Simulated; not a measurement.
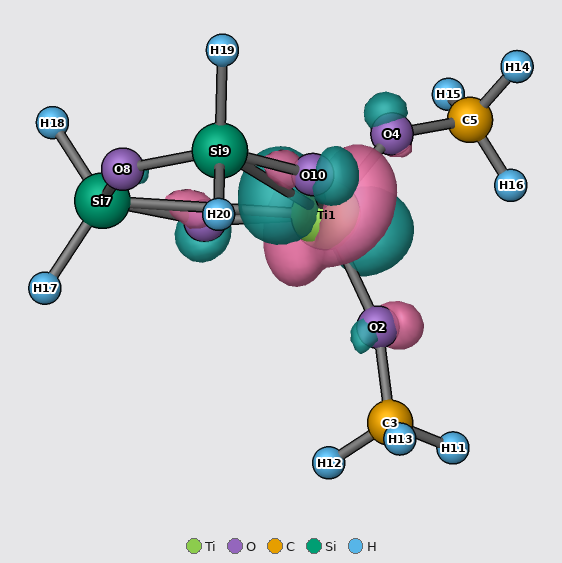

The picture shows: C2H10O5Si2Ti ((OMe)2Ti(OSiH2)2O). One frontier orbital at ±0.15 Å⁻³ᐟ² (teal and pink are the two phases), seen at a tilt.

Geometry: PBE-D4/def2-SVP.

Computed with RKS PBE0-D4/def2-TZVP.

Input file:

```
crystal:
  periodic: [false, false, false]
  atoms:
    - {symbol: Ti, position_ang: [-0.140778, 0.210174, -0.300047]}
    - {symbol: O, position_ang: [1.528131, 0.543535, -0.801920]}
    - {symbol: C, position_ang: [2.922019, 0.499654, -0.831143]}
    - {symbol: O, position_ang: [-1.301997, 0.935662, -1.449847]}
    - {symbol: C, position_ang: [-1.476900, 1.683571, -2.616828]}
    - {symbol: O, position_ang: [-0.408751, -1.588130, -0.128189]}
    - {symbol: Si, position_ang: [-0.772402, -2.576415, 1.176146]}
    - {symbol: O, position_ang: [-0.894696, -1.627687, 2.555668]}
    - {symbol: Si, position_ang: [-0.796144, 0.023767, 2.843456]}
    - {symbol: O, position_ang: [-0.433148, 0.801168, 1.404132]}
    - {symbol: H, position_ang: [3.309653, 1.036318, -1.725850]}
    - {symbol: H, position_ang: [3.288599, -0.550892, -0.873709]}
    - {symbol: H, position_ang: [3.355288, 0.982208, 0.073910]}
    - {symbol: H, position_ang: [-2.046265, 2.616164, -2.402408]}
    - {symbol: H, position_ang: [-2.052619, 1.101636, -3.371623]}
    - {symbol: H, position_ang: [-0.501434, 1.971371, -3.073056]}
    - {symbol: H, position_ang: [0.328789, -3.575821, 1.377037]}
    - {symbol: H, position_ang: [-2.087201, -3.259358, 0.940668]}
    - {symbol: H, position_ang: [-2.118677, 0.505781, 3.362803]}
    - {symbol: H, position_ang: [0.298533, 0.267284, 3.840809]}
basis:
  gaussian: {orbitals: def2-TZVP, initial_orbitals: start.molden}
hamiltonian: {xc: pbe0, dispersion: d4}
scf: {omitted_lower_state_checks: [starts]}
output: {orbitals: {seedname: orbitals}}
```

Command:

```sh
dft run in.yaml --threads 2 --pin off --events-out ev --progress --plain --max-ram 22528MiB --backend cuda --devices 0, --max-vram 18GiB
```

Q: Which orbital is it: HOMO or LUMO?

A: The LUMO, at −1.43 eV. Its weight (Hirshfeld) is mainly on Ti1 (about 75 %).

Run time: the PBE0-D4/def2-TZVP single point behind this (20 atoms in its input) needed 4.7 s (wall time) on one NVIDIA H100 GPU, with 2 threads of AMD EPYC 7R13. The host and GPU were shared with other jobs. The program was a development build.
